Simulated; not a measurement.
# 2H-MoS2 6 layers, 2H (AA'): dipole of the cell against applied field, fitted and tested on a withheld row

System: 2H-MoS2 6 layers, 2H (AA'), 12 S and 6 Mo in the cell. Cell as run: a = 3.150, b = 3.150, c = 51.379 Å, angles 90.0, 90.0, 120.0°, 18 atoms. From the study “6-layer 2H-MoS2 (2H stacking) in a perpendicular field”.

Method: plane-wave DFT, PBE-D3(BJ), built-in PAW; response to a field along the normal, atoms held. The program's warnings: xc potential rough in thin density. Semilocal functionals give gaps that are too small, and excitons are not included. Spin-orbit coupling is left out, which matters for the bands of elements this heavy.

Computed values, one withheld:

| applied field (V/Å) | dipole of the cell (e·Å) |
| --- | --- |
| -0.1 | -0.1478 |
| 0 | 0.0000 |
| 0.1 | 0.1478 |
| 0.2 | ? |
| 0.3 | 0.4472 |

**Question.** Fit the rows given and predict the dipole of the cell at applied field = 0.2 V/Å.

**Law.** In a weak field the induced dipole is proportional to the field, so the points should lie on a straight line whose intercept is the permanent dipole. In symbols, p = c0 + c1 F, with dipole of the cell in e·Å.

**Fit.** Least squares on 4 rows: the means are 0.075 for F and 0.1118 for the value; the sums about the means are Sxx = 0.0875 and Sxy = 0.13018. So c1 = Sxy/Sxx = 1.48777 and c0 = 0.1118 − c1 × 0.075 = 2.1714e-4.

| applied field (V/Å) | computed | fit | computed − fit |
| --- | --- | --- | --- |
| -0.1 | -0.1478 | -0.14856 | 0.00076 |
| 0 | 0.0000 | 0.00022 | -0.00022 |
| 0.1 | 0.1478 | 0.14899 | -0.00119 |
| 0.3 | 0.4472 | 0.44655 | 0.00065 |

The slope, 1.49 e Å²/V, is the response of the cell; times 14.40 eV Å it is a polarisability volume α of 21.4 Å³. Over the cell's area of 8.593 Å², 4πα/A = 31.3 Å, which in a slab model is d (1 − 1/ε).

**Prediction.** At applied field = 0.2 V/Å the law predicts 0.29777 e·Å. The computed value is 0.2956 e·Å, 0.00217 below the prediction (0.7 % of it). The row lies between fitted rows, so this is an interpolation. The miss is 2.8 times the rms residual of the fit, 0.00079.

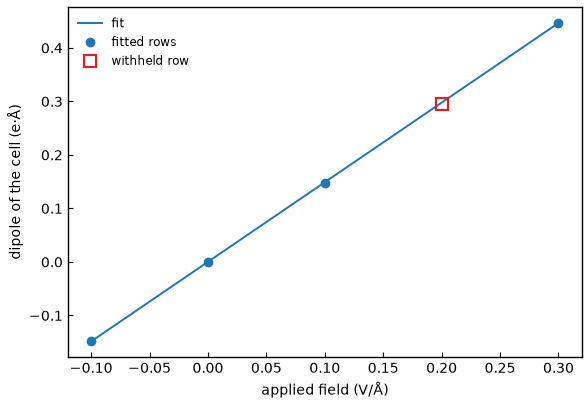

The rows, the fitted law and the withheld row.

Wall times in the study that this comes from, which may hold more runs than are used here (PBE-D3(BJ), MoS2, 18 atoms, k-mesh 18×18×1, cutoff 420 eV), all on 4 threads of Arm Neoverse V1, shared host:

| run | runs | wall time |
| --- | --- | --- |
| SCF, bands and DOS | 1 | 2.2 min |
| SCF and bands | 4 | 2.4 to 3.2 min each |

[Hosts, paths, dates, database ids (printed as entryN), source tags and the programs' standing remarks are cut or masked in the printed files.]

[Maps of the electrostatic potential energy from the program leave out the sawtooth potential of an applied field or a dipole correction, so their vacuum need not be flat; planar profiles and work functions include it.]
